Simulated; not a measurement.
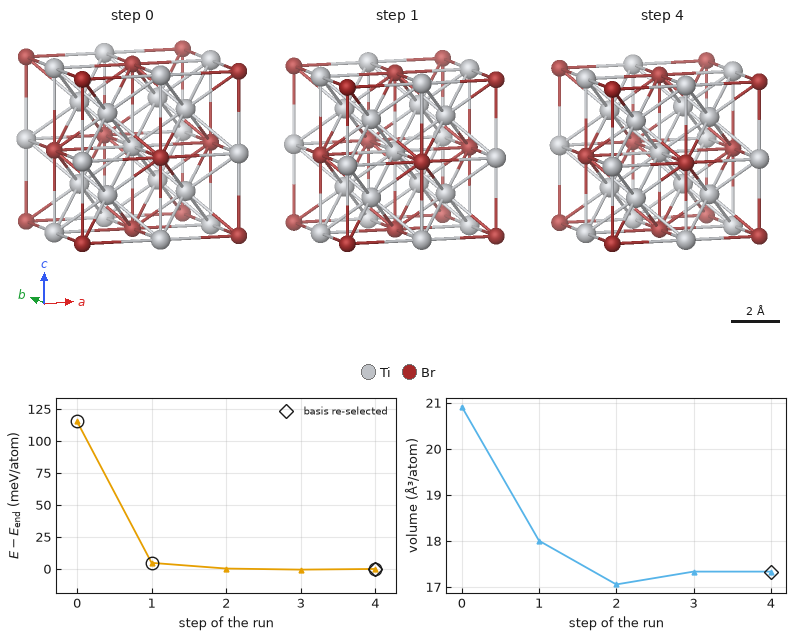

Frames of a relaxation of a crystal of Ti$_{3}$Br (built on the BiF3 (D0_3)_225 type) (coarse preliminary run), marked on the history of the run. The picture is a ball-and-stick view of the conventional cell (4 times the calculation's cell), seen slightly off an axis. Lengths and directions refer to the drawn axes.

Case: anti-BiF3 (D0_3) type (Fm-3m, No. 225).

These are results of DFT PBE, scalar-relativistic, plane waves, PAW, not measurements.

Input
```yaml
crystal:
  lattice:
    - [0.0, 3.4715214021, 3.4715214021]
    - [3.4715214021, 0.0, 3.4715214021]
    - [3.4715214021, 3.4715214021, 0.0]
  atoms:
    - { symbol: Ti, position: [0.5, 0.5, 0.5], spin: 1.1 }
    - { symbol: Ti, position: [0.25, 0.25, 0.25], spin: 0.43 }
    - { symbol: Ti, position: [0.75, 0.75, 0.75], spin: 0.43 }
    - { symbol: Br, position: [0.0, 0.0, 0.0] }
basis:
  ecutwfc: 420
kpoints:
  mp_grid: { grid: [4, 4, 4] }
hamiltonian:
  xc: pbe
scf:
  occupations: { method: gaussian, width: 0.1 }
  lower_state_search: "off"
output:
  forces: true
  stress: true
  eigenvalues: true
  populations: true
magnetization:
  spin_polarized: true
relax:
  adjacent_minimum: "off"
  f_tol: 0.04
  max_steps: 70
  cell: { stress_tol: 0.4 }
```

Launched with:
```bash
dft run input.yaml --threads 1 --pin off --max-ram 2560MiB --backend cpu --events-out ev --progress --plain --runs-dir out
```

> What happens along the run?

Over 3 accepted moves (4 points after the start) the energy falls by 115 meV per atom. All forces vanish by symmetry, so only the cell relaxes. The pressure goes from −8.36 to −0.03 GPa. At 1 point the geometry stayed and the basis and grid were re-selected for the new cell (energy shift of 0.5 meV per atom at most each time). No atom moves by more than 0.005 Å relative to the cell. The volume changes by −17.1 %, with a = b = c 6.943 → 6.522 Å (−6.1 %). Near-neighbour distances that change, for instance: Ti1–Br4 3.472 → 3.261 Å, Ti1–Ti2 3.006 → 2.824 Å, Ti2–Br4 3.006 → 2.824 Å. The space group stays Fm-3m (No. 225). Cost: 25 s on 1 thread of Arm Neoverse V1 (shared host), peak memory 0.36 GiB. From step 0 to 1: volume −13.9 %, energy −111 meV per atom. From step 1 to 4: volume −3.7 %, energy −4.8 meV per atom.

| step | E − E(0), meV/atom | pressure, GPa | volume, Å³/atom | note |
| --- | --- | --- | --- | --- |
| 0 | 0.00 | -8.36 | 20.918 |  |
| 1 | -110.55 | -2.39 | 18.006 |  |
| 2 | -115.01 | 1.05 | 17.057 |  |
| 3 | -115.85 | -0.04 | 17.335 |  |
| 4 | -115.32 | -0.03 | 17.335 | same geometry, new basis |
